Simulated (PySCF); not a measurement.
C$_{3}$H$_{9}$OSi (SMILES [CH2]O[SiH2]CC) (doublet)

```xyz
14

C    -2.5287    0.8508    0.6140
O    -1.2755    0.4150    0.4976
Si   -0.5904   -0.8595   -0.2591
C     1.2497   -0.6703    0.1542
C     1.8772    0.6013   -0.4095
H    -3.3408    0.3020    0.1789
H    -2.6810    1.7278    1.2108
H    -0.8480   -0.7896   -1.7033
H    -1.1426   -2.1186    0.2560
H     1.7798   -1.5370   -0.2420
H     1.3974   -0.6883    1.2353
H     2.9305    0.6680   -0.1397
H     1.8025    0.6175   -1.4948
H     1.3692    1.4804   -0.0200
```

Geometry: GFN2-xTB.

These are results of PySCF 2.14.0, density-fitted response routines, UKS B3LYP, pcH-1 on C H O Si, non-relativistic, mean-field spin-orbit, GIAO, not measurements.

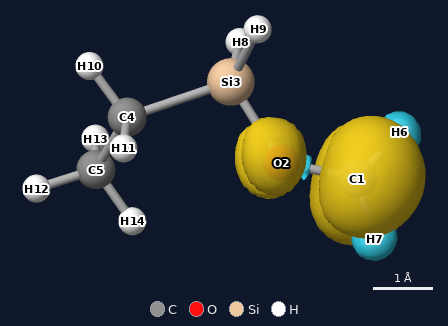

Figure 1. Isosurfaces of the spin density at +0.02 (yellow) and −0.02 e/Å³ (cyan), seen at a tilt.

Describe the spin distribution.

Answer. The unpaired spin (1 electron) lies mostly on C1 (about 0.7) and O2 (about 0.2), in electrons by Hirshfeld's partition.

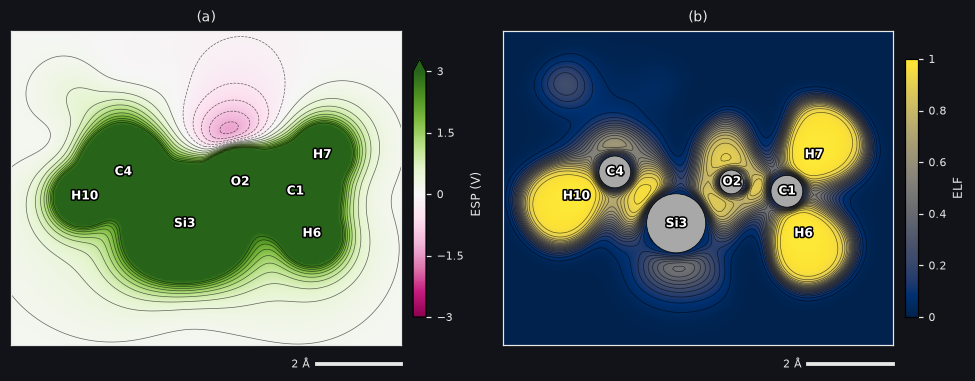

Figure 2. (a) electrostatic potential; (b) ELF on the plane of atoms O2, C1 and H6. Grey discs cover the atomic cores in the ELF map.

Read the bonding off the picture.

Answer. Atoms in the plane: C, O, Si and H.
C–O (1.33 Å): the ELF peaks at about 0.90 between the atoms, as expected for a shared but strongly polarised pair.
Si–O (1.63 Å): the ELF peaks at about 0.85 between the atoms; a polar covalent bond.
C–Si (1.90 Å): the ELF peaks at about 0.95 between the atoms, as expected for localised, covalent bonding.
C–H (1.07 Å): the ELF climbs to about 1 towards the hydrogen, as it does in any bond to H (a covalent bond by its length).
The ELF also peaks beside O2, away from the bonds: non-bonding electrons, paired or unpaired.
In this plane, outside the dense part of the molecule, the potential is most negative (−1.4 V) near O2.

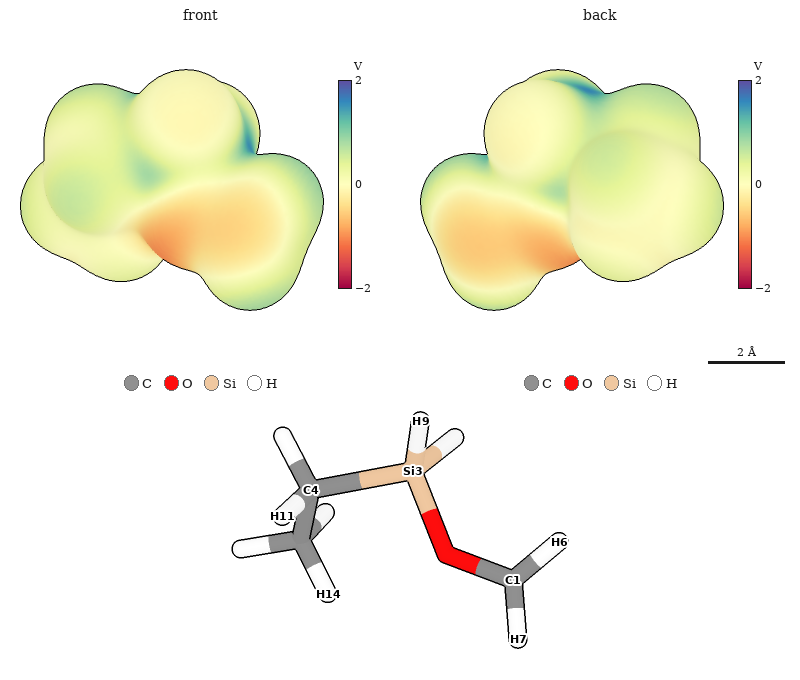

Figure 3. The electrostatic potential painted on the density surface at 0.002 e/bohr³, seen from the front and from behind; red is negative and blue positive. The bare structure is drawn below in the same view.

Which sites attract a positive test charge, and which a negative one?

Answer. A positive charge is drawn to the negative regions and a negative charge to the positive ones. The most negative region (about −1.0 V) lies over O2, the most positive (about +1.5 V) over Si3.

Time and hardware: the PySCF run behind this (14 atoms in its input) took 43 s on one thread of Arm Neoverse V1, with a peak memory of 0.76 GiB. The host was shared, so the time is rough.
